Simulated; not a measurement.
## Run report: C₄H₇F₃, single-point calculation

The run: single-point calculation of C₄H₇F₃. Method and program: RKS HSE06/6-31G.

The geometry comes from this level: PBE0-D4/def2-TZVP.

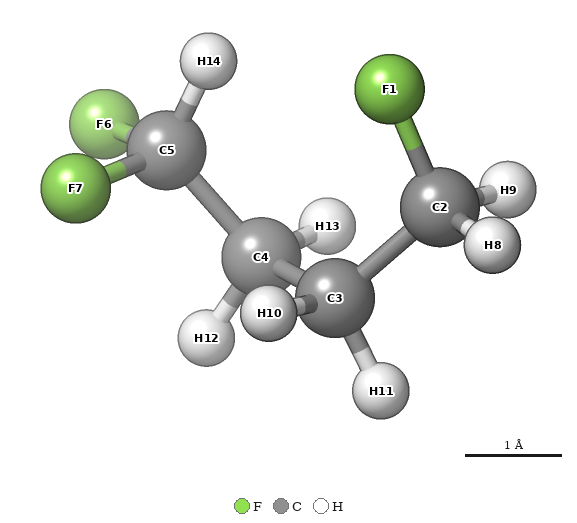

**Figure 1.** The input geometry (ball-and-stick view, seen at a tilt; atoms are numbered from 1 in the order of the input). Bond lengths as drawn: C–C 1.51 to 1.52 Å, C–F 1.36 to 1.39 Å and C–H 1.09 to 1.10 Å.

### Input file
```yaml
crystal:
  periodic: [false, false, false]
  atoms:
    - {symbol: F, position_ang: [-0.227400, 0.916046, -1.844070]}
    - {symbol: C, position_ang: [-0.636716, -0.378260, -1.552909]}
    - {symbol: C, position_ang: [0.113692, -0.928690, -0.367462]}
    - {symbol: C, position_ang: [-0.136940, -0.196731, 0.944569]}
    - {symbol: C, position_ang: [0.562674, 1.132888, 1.058123]}
    - {symbol: F, position_ang: [0.295656, 1.677136, 2.277066]}
    - {symbol: F, position_ang: [1.911283, 0.955598, 0.990061]}
    - {symbol: H, position_ang: [-0.457542, -0.984546, -2.445197]}
    - {symbol: H, position_ang: [-1.714332, -0.340809, -1.359966]}
    - {symbol: H, position_ang: [1.184590, -0.946288, -0.588905]}
    - {symbol: H, position_ang: [-0.197335, -1.972377, -0.254226]}
    - {symbol: H, position_ang: [0.212178, -0.801078, 1.786582]}
    - {symbol: H, position_ang: [-1.207426, -0.023289, 1.091746]}
    - {symbol: H, position_ang: [0.284719, 1.861100, 0.293589]}
basis:
  gaussian: {orbitals: 6-31G, point_charges: [{charge: -1.00, position_ang: [4.689, 0.862, 0.822]}]}
hamiltonian: {xc: {name: HSE06}}
kpoints: {mp_grid: {grid: [2, 2, 2]}}
```

Launched with:
```bash
dft run in.yaml --threads 4 --pin off --events-out ev --progress --plain --max-ram 11315MiB
```

### What the program printed
```
Error: invalid value for `basis.gaussian`: such a run doesn't read kpoints; remove what it names
```

### Outcome

- outcome: refused by the program
- hardware: 4 threads of Arm Neoverse V2, 23 GiB of memory available, shared host

### What went wrong

A setting was made wrong on purpose: key. The program refused the input: “invalid value for `basis.gaussian`: such a run doesn't read kpoints; remove what it names”

Time and hardware: the run behind this (14 atoms in its input) lasted 0.05 s of wall time on 4 threads of Arm Neoverse V2. The machine was shared, and the program was a development build.
